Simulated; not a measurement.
# Bands by layer and vacuum level of the (110) face of zinc-blende SiC (22-atom slab)

Wanted: the bands by layer, the work function or ionisation potential, and valence spectra of the (110) face of zinc-blende SiC (22-atom slab).

Program: an electronic-structure code. Level of theory: DFT, PBEsol, plane-wave PAW, scalar-relativistic; PAW set soft_1. Results are calculated unless marked as measured.

## (1) The starting structure

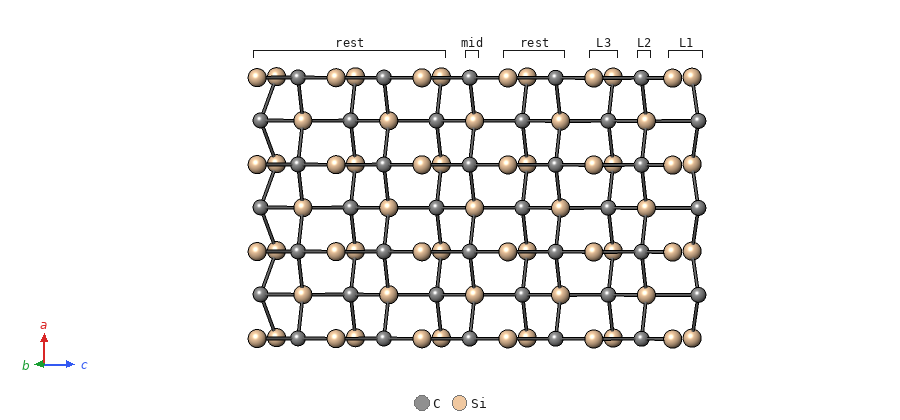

Start, viewed from the side, with the c axis across the page; carbon grey, silicon light orange. 3×1×1 cells are drawn. Some periodic images of atoms are drawn too.

The cell holds 22 atoms: 11 C and 11 Si. Cell: a = 3.083 Å, b = 4.360 Å, c = 29.715 Å, α = 90.0°, β = 90.0°, γ = 90.0°. It derives from SiC. How the cell was made: stoichiometric; both faces alike; atomic planes: 11. Regions: L1, 2 atoms (1 Si and 1 C); L2, 2 atoms (1 Si and 1 C); L3, 2 atoms (1 Si and 1 C); mid, 2 atoms (1 Si and 1 C); rest, 14 atoms (7 Si and 7 C). Vacuum lies along c.

## (2) Relaxation

The cut or typed positions aren't at rest, and spectra shift with geometry, so the relaxation comes first. 10 atoms are held to stand for the bulk.

The input, input.yaml:

```yaml
crystal:
  lattice:
    - [3.082985566, 0.0, 0.0]
    - [0.0, 4.36, 0.0]
    - [0.0, 0.0, 29.7149278299]
  atoms:
    - { symbol: C, position: [0.5, 0.25, 0.764428168] }
    - { symbol: Si, position: [0.0, 0.0, 0.75096692] }
    - { symbol: Si, position: [0.5, 0.5, 0.70750416] }
    - { symbol: C, position: [0.0, 0.75, 0.70750416] }
    - { symbol: Si, position: [0.0, 0.0, 0.65562812] }
    - { symbol: C, position: [0.5, 0.25, 0.65562812] }
    - { symbol: Si, position: [0.5, 0.5, 0.60375208] }
    - { symbol: C, position: [0.0, 0.75, 0.60375208] }
    - { symbol: Si, position: [0.0, 0.0, 0.55187604] }
    - { symbol: C, position: [0.5, 0.25, 0.55187604] }
    - { symbol: Si, position: [0.5, 0.5, 0.5] }
    - { symbol: C, position: [0.0, 0.75, 0.5] }
    - { symbol: Si, position: [0.0, 0.0, 0.44812396] }
    - { symbol: C, position: [0.5, 0.25, 0.44812396] }
    - { symbol: Si, position: [0.5, 0.5, 0.39624792] }
    - { symbol: C, position: [0.0, 0.75, 0.39624792] }
    - { symbol: Si, position: [0.0, 0.0, 0.34437188] }
    - { symbol: C, position: [0.5, 0.25, 0.34437188] }
    - { symbol: Si, position: [0.5, 0.5, 0.29249584] }
    - { symbol: C, position: [0.0, 0.75, 0.29249584] }
    - { symbol: Si, position: [0.0, 0.0, 0.24903308] }
    - { symbol: C, position: [0.5, 0.25, 0.235571832] }
kpoints:
  mp_grid: { grid: [8, 6, 1] }
scf:
  occupations: { method: fermi_dirac, width: 0.02 }
  n_extra_bands: 17
hamiltonian:
  xc: pbesol
  pseudopotentials: { kind: paw, paw: { folder: soft_1 }, xc_functional: pbe }
output:
  forces: true
  write_potential: true
  volumetric_format: []
relax:
  f_tol: 0.03
  max_steps: 45
  constraints: [{ sites: [6, 7, 8, 9, 10, 11, 12, 13, 14, 15] }]
```

The run is started by

```bash
dft run input.yaml --threads 4 --pin off --max-ram 11264MiB --backend cpu --events-out ev --progress --plain --runs-dir out
```

Numbers of over 12 decimals in the logs are rounded to 6 here.

The log of the run:

```text
scf.n_extra_bands = 17 over 44 filled bands (N_el = 88.0): the run solves 61 bands
Engine: dft, x86_64-unknown-linux-gnu
Pseudopotentials: kind: paw
Pseudopotential: C, paw, valence charge 4, recommended cutoff 420 eV (normal), soft_1/C.paw
Pseudopotential: Si, paw, valence charge 4, recommended cutoff 420 eV (normal), soft_1/Si.paw
Functional definition: PBEsol
  exchange = pbesol_x
  correlation = pbesol_c
Crystal: 22 atoms, lattice volume = 399.423 Å³
Basis set: ecut = 420 eV, 7759 PW (Γ), exchange–correlation on 48×60×400 points (8 copies of the dense FFT grid, shifted against one another)
Bands: 61, of which v1, the nominal top of the filled ones, is band 44 counted from 1 (43 counted from 0)
Symmetry: 4 space group operations
Space group: Pmm2 (ITA 25), of the structure as read, at distance tolerance 7.4e-5 Å
k-points: 20 of 48 (time reversal used)
Non-local potential: C, projectors of the file, l = 0: 2, l = 1: 2, l = 2: 1
Non-local potential: Si, projectors of the file, l = 0: 2, l = 1: 2, l = 2: 1
PAW form: soft (Blöchl's): semilocal exchange-correlation on the pseudo side does not see the compensation charge
PAW frozen core: C, regenerated for the run's functional, and the local potential with it (the file was generated under x = pbe(κ = 0.804, μ = 0.219515), c = pbe(β = 0.066725))
PAW frozen core: Si, regenerated for the run's functional, and the local potential with it (the file was generated under x = pbe(κ = 0.804, μ = 0.219515), c = pbe(β = 0.066725))
PAW one-centre angular grid: C, 110 points (default); XC on 64 Gauss nodes
PAW one-centre angular grid: Si, 110 points (default); XC on 64 Gauss nodes
Initial density: superposition of atomic densities (neutral atoms: chi_scale 0, normalization atom)
Initial wavefunctions: pseudopotential atomic-orbital guess
Functional: x = pbesol(κ = 0.804, μ = 0.123457), c = pbesol(β = 0.046)
SCF iter   1: F=—  HF=-9568.765604 eV  |F-HF|=—  |Δ(HF+E_count)|=         —  Δρ=1.11e-1  dr2=6.41e1  ethr=3.10e-3  ⟨swp⟩=9.5  Hψ=7143  notcnv=0  defer=94
preconditioner: auto → Resta (q_TF=auto, 2.120 Å⁻¹)  ε∞=3.2  [insulator: Δε(μ)=1.754 eV  Ē_g=11.807 eV  σ=0.020 eV  W_gap=1.00  n_scr=60 (ndim 8)  ℏωp=17.4 eV  f_vac=0.363  D(μ)=0.00/eV (n_scr^D=0)  ε∞_Penn≈3.2  vacuum switching on, ρ_ref=1.0e-2 e/Å³]
SCF iter   2: F=—  HF=-9549.658420 eV  |F-HF|=—  |Δ(HF+E_count)|=    1.91e1  Δρ=3.30e-2  dr2=4.38e0  ethr=3.10e-3  ⟨swp⟩=4.2  Hψ=3380  notcnv=0  defer=206
preconditioner: auto → LDOS  [insulator: Δε(μ)=0.188 eV  Ē_g=10.985 eV  σ=0.020 eV  W_gap=0.70  n_scr=60 (ndim 8)  ℏωp=17.4 eV  f_vac=0.364  D(μ)=1.63/eV (n_scr^D=8)  ε∞_Penn≈3.5  β→1.0]
SCF iter   3: F=—  HF=-9548.703956 eV  |F-HF|=—  |Δ(HF+E_count)|=   9.54e-1  Δρ=7.68e-3  dr2=2.26e-1  ethr=3.10e-3  ⟨swp⟩=4.2  Hψ=2549  notcnv=0  defer=204
SCF iter   4: F=—  HF=-9548.704133 eV  |F-HF|=—  |Δ(HF+E_count)|=   1.77e-4  Δρ=4.60e-3  dr2=3.10e-1  ethr=2.57e-4  ⟨swp⟩=4.8  Hψ=3137  notcnv=0  defer=201
SCF iter   5: F=—  HF=-9548.662926 eV  |F-HF|=—  |Δ(HF+E_count)|=   4.12e-2  Δρ=1.23e-3  dr2=1.48e-2  ethr=2.57e-4  ⟨swp⟩=4.0  Hψ=1959  notcnv=0  defer=201
SCF iter   6: F=—  HF=-9548.660800 eV  |F-HF|=—  |Δ(HF+E_count)|=   2.13e-3  Δρ=4.78e-4  dr2=2.31e-3  ethr=1.69e-5  ⟨swp⟩=3.6  Hψ=2328  notcnv=0  defer=201
SCF iter   7: F=—  HF=-9548.660583 eV  |F-HF|=—  |Δ(HF+E_count)|=   2.16e-4  Δρ=1.85e-4  dr2=1.60e-4  ethr=2.63e-6  ⟨swp⟩=2.3  Hψ=1855  notcnv=0  defer=201
SCF iter   8: F=—  HF=-9548.660598 eV  |F-HF|=—  |Δ(HF+E_count)|=   1.45e-5  Δρ=7.56e-5  dr2=2.91e-5  ethr=1.81e-7  ⟨swp⟩=3.0  Hψ=2229  notcnv=0  defer=201
SCF iter   9: F=-9548.660607 eV  HF=-9548.660605 eV  |F-HF|=2.74e-6  |Δ(HF+E_count)|=   6.82e-6  Δρ=2.69e-5  dr2=2.05e-6  ethr=2.56e-8  ⟨swp⟩=13.6  Hψ=12736  notcnv=0
SCF 1 converged in 9 iterations: F = -9548.660607 eV  dr2 = 2.05e-6
  greatest PAW one-centre occupation: 0.662 electrons in one spin orbital (limit 2), on the C atom at site 0 (counted from 0), in its partial waves of l = 0
relax step   1: F+E_penalty+E_count = -9548.66060725 eV  Δ(F+E_penalty+E_count) = +0.000e0 eV  max|allowed force component| = 5.939e0 eV/Å  Δτ_max = 0.0000 Å  (9 SCF iters, dr2 threshold 2.25e-5 eV, accepted)
Initial density: handed on by an earlier stage of this run
Initial wavefunctions: those handed on with the density
iter 1 solved again at ethr=5.60e-4 eV; its pass at ethr=3.10e-3 eV (dr2=4.93e-1 eV) is discarded
SCF iter   1: F=—  HF=-9550.156552 eV  |F-HF|=—  |Δ(HF+E_count)|=         —  Δρ=1.02e-2  dr2=5.03e-1  ethr=5.60e-4  ⟨swp⟩=2.1  Hψ=5600  notcnv=0  defer=190
preconditioner: auto → Resta (q_TF=auto, 2.120 Å⁻¹)  ε∞=3.6  [insulator: Δε(μ)=0.283 eV  Ē_g=10.860 eV  σ=0.020 eV  W_gap=1.00  n_scr=60 (ndim 8)  ℏωp=17.4 eV  f_vac=0.378  D(μ)=0.00/eV (n_scr^D=0)  ε∞_Penn≈3.6  vacuum switching on, ρ_ref=8.6e-3 e/Å³]
SCF iter   2: F=—  HF=-9550.033161 eV  |F-HF|=—  |Δ(HF+E_count)|=   1.23e-1  Δρ=3.43e-3  dr2=6.30e-2  ethr=5.60e-4  ⟨swp⟩=3.0  Hψ=1971  notcnv=0  defer=190
preconditioner: auto → LDOS  [insulator: Δε(μ)=0.113 eV  Ē_g=10.847 eV  σ=0.020 eV  W_gap=0.88  n_scr=60 (ndim 8)  ℏωp=17.4 eV  f_vac=0.377  D(μ)=0.29/eV (n_scr^D=2)  ε∞_Penn≈3.6  β→1.0]
SCF iter   3: F=—  HF=-9550.027042 eV  |F-HF|=—  |Δ(HF+E_count)|=   6.12e-3  Δρ=1.07e-3  dr2=1.13e-2  ethr=7.16e-5  ⟨swp⟩=3.5  Hψ=2340  notcnv=0  defer=201
SCF iter   4: F=—  HF=-9550.025943 eV  |F-HF|=—  |Δ(HF+E_count)|=   1.10e-3  Δρ=5.16e-4  dr2=4.70e-3  ethr=1.29e-5  ⟨swp⟩=3.2  Hψ=2339  notcnv=0  defer=201
SCF iter   5: F=—  HF=-9550.025299 eV  |F-HF|=—  |Δ(HF+E_count)|=   6.44e-4  Δρ=2.54e-4  dr2=9.20e-4  ethr=5.35e-6  ⟨swp⟩=2.6  Hψ=1928  notcnv=0  defer=198
SCF iter   6: F=—  HF=-9550.025122 eV  |F-HF|=—  |Δ(HF+E_count)|=   1.77e-4  Δρ=7.82e-5  dr2=6.56e-5  ethr=1.05e-6  ⟨swp⟩=2.2  Hψ=1755  notcnv=0  defer=198
SCF iter   7: F=-9550.025112 eV  HF=-9550.025115 eV  |F-HF|=2.12e-6  |Δ(HF+E_count)|=   7.12e-6  Δρ=2.69e-5  dr2=5.85e-6  ethr=7.45e-8  ⟨swp⟩=14.1  Hψ=13257  notcnv=0
SCF 2 converged in 7 iterations: F = -9550.025112 eV  dr2 = 5.85e-6
  greatest PAW one-centre occupation: 0.662 electrons in one spin orbital (limit 2), on the C atom at site 21 (counted from 0), in its partial waves of l = 0
relax step   2: F+E_penalty+E_count = -9550.02511247 eV  Δ(F+E_penalty+E_count) = -1.365e0 eV  max|allowed force component| = 2.690e0 eV/Å  Δτ_max = 0.1724 Å  (7 SCF iters, dr2 threshold 1.00e-4 eV, accepted)
iter 1 solved again at ethr=6.72e-4 eV; its pass at ethr=3.10e-3 eV (dr2=5.91e-1 eV) is discarded
SCF iter   1: F=—  HF=-9550.714287 eV  |F-HF|=—  |Δ(HF+E_count)|=         —  Δρ=1.03e-2  dr2=6.05e-1  ethr=6.72e-4  ⟨swp⟩=1.8  Hψ=4737  notcnv=0  defer=199
[...]
SCF iter   4: F=—  HF=-9550.511775 eV  |F-HF|=—  |Δ(HF+E_count)|=   1.98e-3  Δρ=4.14e-4  dr2=1.28e-3  ethr=1.25e-5  ⟨swp⟩=2.7  Hψ=2081  notcnv=0  defer=203
SCF iter   5: F=—  HF=-9550.511728 eV  |F-HF|=—  |Δ(HF+E_count)|=   4.72e-5  Δρ=1.49e-4  dr2=1.49e-4  ethr=1.46e-6  ⟨swp⟩=2.1  Hψ=1950  notcnv=0  defer=203
SCF iter   6: F=-9550.511767 eV  HF=-9550.511764 eV  |F-HF|=2.43e-6  |Δ(HF+E_count)|=   3.63e-5  Δρ=4.70e-5  dr2=1.76e-5  ethr=1.14e-7  ⟨swp⟩=12.6  Hψ=12466  notcnv=0
SCF 3 converged in 6 iterations: F = -9550.511767 eV  dr2 = 1.76e-5
  greatest PAW one-centre occupation: 0.660 electrons in one spin orbital (limit 2), on the C atom at site 21 (counted from 0), in its partial waves of l = 0
relax step   3: F+E_penalty+E_count = -9550.51176654 eV  Δ(F+E_penalty+E_count) = -4.867e-1 eV  max|allowed force component| = 5.115e-1 eV/Å  Δτ_max = 0.1212 Å  (6 SCF iters, dr2 threshold 1.00e-4 eV, accepted)
[...]
relax step   4: F+E_penalty+E_count = -9550.53207210 eV  Δ(F+E_penalty+E_count) = -2.031e-2 eV  max|allowed force component| = 3.531e-1 eV/Å  Δτ_max = 0.0667 Å  (6 SCF iters, dr2 threshold 1.64e-5 eV, accepted)
[...]
relax step   5: F+E_penalty+E_count = -9550.54712712 eV  Δ(F+E_penalty+E_count) = -1.506e-2 eV  max|allowed force component| = 1.238e-1 eV/Å  Δτ_max = 0.0342 Å  (5 SCF iters, dr2 threshold 7.79e-6 eV, accepted)
[...]
relax step   6: F+E_penalty+E_count = -9550.54832059 eV  Δ(F+E_penalty+E_count) = -1.193e-3 eV  max|allowed force component| = 6.833e-3 eV/Å  Δτ_max = 0.0052 Å  (4 SCF iters, dr2 threshold 1.89e-6 eV, accepted)
iter 1 solved again at ethr=1.78e-9 eV; its pass at ethr=3.10e-3 eV (dr2=1.57e-6 eV) is discarded
SCF iter   1: F=—  HF=-9550.548396 eV  |F-HF|=—  |Δ(HF+E_count)|=         —  Δρ=2.07e-5  dr2=1.57e-6  ethr=1.78e-9  ⟨swp⟩=1.0  Hψ=3000  notcnv=0  defer=207
preconditioner: auto → Resta (q_TF=auto, 2.120 Å⁻¹)  ε∞=3.6  [insulator: Δε(μ)=0.211 eV  Ē_g=10.873 eV  σ=0.020 eV  W_gap=0.99  n_scr=60 (ndim 8)  ℏωp=17.4 eV  f_vac=0.380  D(μ)=0.02/eV (n_scr^D=0)  ε∞_Penn≈3.6  vacuum switching on, ρ_ref=8.6e-3 e/Å³]
SCF iter   2: F=—  HF=-9550.548321 eV  |F-HF|=—  |Δ(HF+E_count)|=   7.46e-5  Δρ=1.08e-5  dr2=3.69e-7  ethr=1.78e-9  ⟨swp⟩=2.5  Hψ=1693  notcnv=0  defer=207
SCF iter   3: F=-9550.548321 eV  HF=-9550.548321 eV  |F-HF|=2.13e-8  |Δ(HF+E_count)|=   3.47e-9  Δρ=5.06e-6  dr2=9.26e-8  ethr=1.14e-10  ⟨swp⟩=11.2  Hψ=9355  notcnv=0
SCF 7 converged in 3 iterations: F = -9550.548321 eV  dr2 = 9.26e-8
relax step   7: F+E_penalty+E_count = -9550.54832106 eV  Δ(F+E_penalty+E_count) = -4.660e-7 eV  max|allowed force component| = 6.847e-3 eV/Å  Δτ_max = 0.0000 Å  (3 SCF iters, accepted)
NSCF: frozen V_eff on 20 k-points
the search or the solves at the SCF's close may have found levels that the self-consistency loop had missed (the run counts none). By its estimate they hold under 1e-12 electrons; where the run keeps them, the occupations were computed again with them
the band table was solved once a step of the walk had ended and its energy, with any forces and stress, was formed, with the checks that follow a solve (9792 applications of the Hamiltonian). They found nothing against the state; the energy, forces and stress were not computed again (output.eigenvalues in the input reference)
WARN: The output density's exchange-correlation potential varies sharply where the density is thin. Do not read a vacuum level from v_tot or v_xc, or from such a field of the output density. On a cell that repeats whose density bears no net charge and no dipole along the vacuum's axis use v_es (v_loc + v_h of the components); under efield.dipole_correction with no amplitude use v_es + v_field, which holds any externa [...]
SCF converged after 3 iterations
Free energy (F): -9550.548321 eV
Harris-Foulkes:  -9550.548321 eV  (|F-HF|=2.13e-8)
Internal energy: -9550.548260 eV  (E = F + TS)
E sigma→0 (E₀):  -9550.548291 eV
Entropy (-TS):   -0.000061 eV (-0.003 meV/atom)
Fermi energy:    3.371871 eV
--- Per-component energies (eV) ---
  E_band       = -266.480029
  E_kinetic    = 1454.138560
  E_local      = -49461.591978  (includes V_loc(G=0)·N_el)
  E_nonlocal   = 500.931946
  E_hartree    = 24265.604221
  E_xc         = -1148.613856
  E_vxc        = -1187.747524  (∫ρ·V_xc dr)
  E_paw        = -6532.211707  (= ΣΔE_a)
  E_vpaw       = -103.451747  (= ΣTr[D̂ρ^β])
  E_aug_tail   = 0.000549  (compensation charges beyond the density's cutoff)
  E_ewald      = 21370.614730
  E_core_change = 0.579273  (= ΣΔE_core)
  E_smearing   = -0.000061  (= −TS)
  E_closure    = -0.000000  (closes the sum)
  Σ components = -9550.548321   (vs F -9550.548321, Δ=0.00e0)
--- Forces (eV/Å), atoms counted from 1 ---
  atom   1  C      0.00000000     0.00140623     0.00246802
  atom   2  Si     0.00000000    -0.00373297    -0.00665504
  atom   3  Si     0.00000000    -0.00263410     0.00684731
  atom   4  C     -0.00000000     0.00446403    -0.00297575
  atom   5  Si    -0.00000000     0.00106827    -0.00124245
  atom   6  C      0.00000000    -0.00291779    -0.00146981
  atom   7  Si     0.00000000    -0.02600573     0.04600038
  atom   8  C      0.00000000    -0.02638645    -0.02483793
  atom   9  Si     0.00000000     0.06026859    -0.02057988
  atom  10  C      0.00000000     0.02202550    -0.03684775
  atom  11  Si     0.00000000    -0.04149778     0.00000000
  atom  12  C      0.00000000    -0.01307247     0.00000000
  atom  13  Si     0.00000000     0.06026859     0.02057988
  atom  14  C      0.00000000     0.02202550     0.03684775
  atom  15  Si     0.00000000    -0.02600573    -0.04600038
  atom  16  C      0.00000000    -0.02638645     0.02483793
  atom  17  Si    -0.00000000     0.00106827     0.00124245
  atom  18  C      0.00000000    -0.00291779     0.00146981
  atom  19  Si     0.00000000    -0.00263410    -0.00684731
  atom  20  C     -0.00000000     0.00446403     0.00297575
  atom  21  Si     0.00000000    -0.00373297     0.00665504
  atom  22  C      0.00000000     0.00140623    -0.00246802
  max |Σ_I F_I| component: 5.41e-4 eV/Å
--- Band table (eV; the first three rows and the last of 20) ---
  k-point 0: bands = [... 40 lower, 2.6388, 2.7069, 2.8727, 2.9059, 4.3192, 4.8599, 5.4822, 6.2311, ... 13 higher]
  k-point 1: bands = [... 40 lower, 2.3664, 2.3833, 2.7900, 2.8982, 4.6042, 5.1112, 5.7168, 6.2058, ... 13 higher]
  k-point 2: bands = [... 40 lower, 1.8786, 1.9429, 2.7843, 2.8012, 5.3440, 5.5960, 5.9785, 6.2761, ... 13 higher]
  k-point 19: bands = [... 40 lower, 1.4697, 1.5686, 3.2050, 3.2650, 4.9143, 4.9599, 7.5895, 7.6331, ... 13 higher]
--- Relaxed structure (7 steps of the walk, 7 accepted, 0 SCFs on fresh bases) ---
  F+E_penalty+E_count = -9550.54832106 eV   max|allowed force component| = 6.847e-3 eV/Å
  atoms:
    - { symbol: C, position: [0.5, 0.244422, 0.758982] }
    - { symbol: Si, position: [0, 0.049244, 0.750798] }
    - { symbol: Si, position: [0.5, 0.499891, 0.709122] }
    - { symbol: C, position: [0, 0.744016, 0.707814] }
    - { symbol: Si, position: [0, 0.00288792, 0.655164] }
    - { symbol: C, position: [0.5, 0.253034, 0.655673] }
    - { symbol: Si, position: [0.5, 0.5, 0.603752] }
    - { symbol: C, position: [0.0, 0.750000, 0.603752] }
    - { symbol: Si, position: [0.0, 0.0, 0.551876] }
    - { symbol: C, position: [0.5, 0.25, 0.551876] }
    - { symbol: Si, position: [0.5, 0.5, 0.500000] }
    - { symbol: C, position: [0.0, 0.750000, 0.500000] }
    - { symbol: Si, position: [0.0, 0.0, 0.448124] }
    - { symbol: C, position: [0.5, 0.25, 0.448124] }
    - { symbol: Si, position: [0.5, 0.5, 0.396248] }
    - { symbol: C, position: [0.0, 0.750000, 0.396248] }
    - { symbol: Si, position: [0.0, 0.00288792, 0.344836] }
    - { symbol: C, position: [0.5, 0.253034, 0.344327] }
    - { symbol: Si, position: [0.5, 0.499891, 0.290878] }
    - { symbol: C, position: [0, 0.744016, 0.292186] }
    - { symbol: Si, position: [0.0, 0.049244, 0.249202] }
    - { symbol: C, position: [0.5, 0.244422, 0.241018] }
```

Run time: 2.1 min. Hardware: 4 threads of Intel Xeon at 2.50GHz (Skylake/Cascade Lake), shared host; peak memory 1 GiB.

Relaxation path:

| step | energy less that of the first step (eV) | largest force component (eV/Å) |
| --- | --- | --- |
| 1 | 0.0000 | 5.9385 |
| 2 | -1.3645 | 2.6904 |
| 3 | -1.8512 | 0.5115 |
| 4 | -1.8715 | 0.3531 |
| 5 | -1.8865 | 0.1238 |
| 6 | -1.8877 | 0.0068 |
| 7 | -1.8877 | 0.0068 |

The run keeps the 4 symmetry operations that it works with, so distortions that break them were not tested.

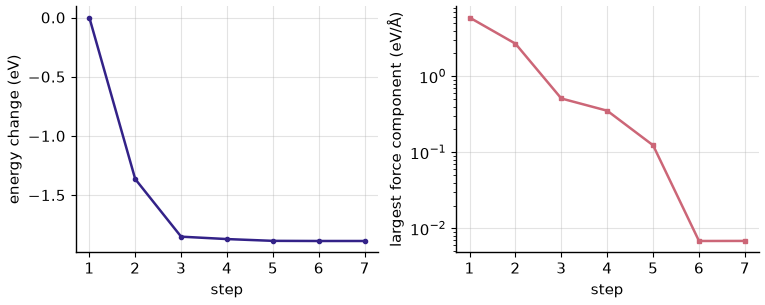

Energy and largest force along the relaxation.

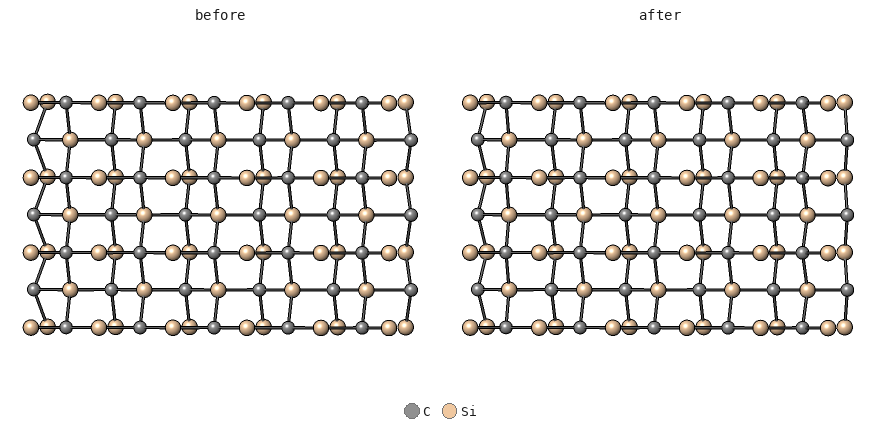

The structure before and after the relaxation, drawn at the same scale.

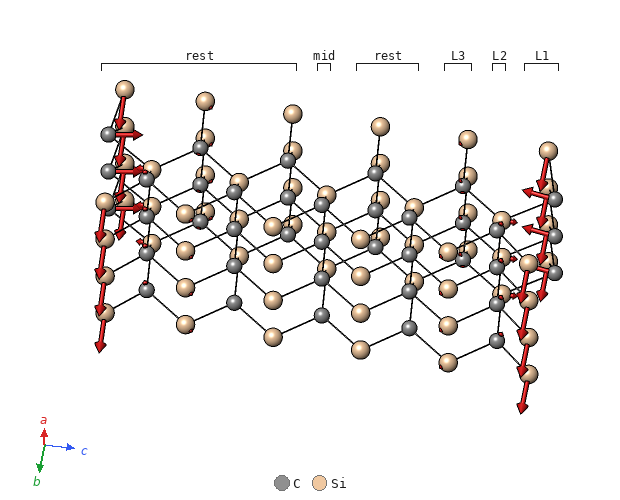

Displacements in the relaxation, exaggerated; the longest in the cell stands for 0.21 Å. 3×1×1 cells are drawn. Some periodic images of atoms are drawn too.

The atoms that moved most (Å):

| atom | dx | dy | dz | length |
| --- | --- | --- | --- | --- |
| Si2 | 0.000 | 0.215 | -0.005 | 0.215 |
| Si21 | 0.000 | 0.215 | 0.005 | 0.215 |
| C1 | 0.000 | -0.024 | -0.162 | 0.164 |
| C22 | 0.000 | -0.024 | 0.162 | 0.164 |
| Si19 | 0.000 | 0.000 | -0.048 | 0.048 |
| Si3 | 0.000 | 0.000 | 0.048 | 0.048 |
| C20 | 0.000 | -0.026 | -0.009 | 0.028 |
| C4 | 0.000 | -0.026 | 0.009 | 0.028 |

Numbers from this step:

```yaml
free_energy: -9550.5483 eV
fermi_energy: 3.372 eV
symmetry_operations: 4
gap_on_the_k_mesh: 0.2105 eV
ionisation_potential_upper_face: 5.538 eV
upper_vacuum_level_less_the_lowest_empty_level_kohn_sham_affinity: 5.327 eV
ionisation_potential_lower_face: 5.538 eV
```

The relaxation ends 86 meV an atom lower, with a largest force component of 0.0068 eV/Å on the free atoms.

(Part 1 of 3 ends here.)

[Logs are printed without paths, hosts, clocks, repeated set-up lines and the standing remarks that a program may print on its own settings, such as how far it seeks lower states.]

[Hosts, paths, dates, database ids (printed as entryN), source tags and the programs' standing remarks are cut or masked in the printed files.]

[Maps of the electrostatic potential energy from the program leave out the sawtooth potential of an applied field or a dipole correction, so their vacuum need not be flat; work functions include it.]
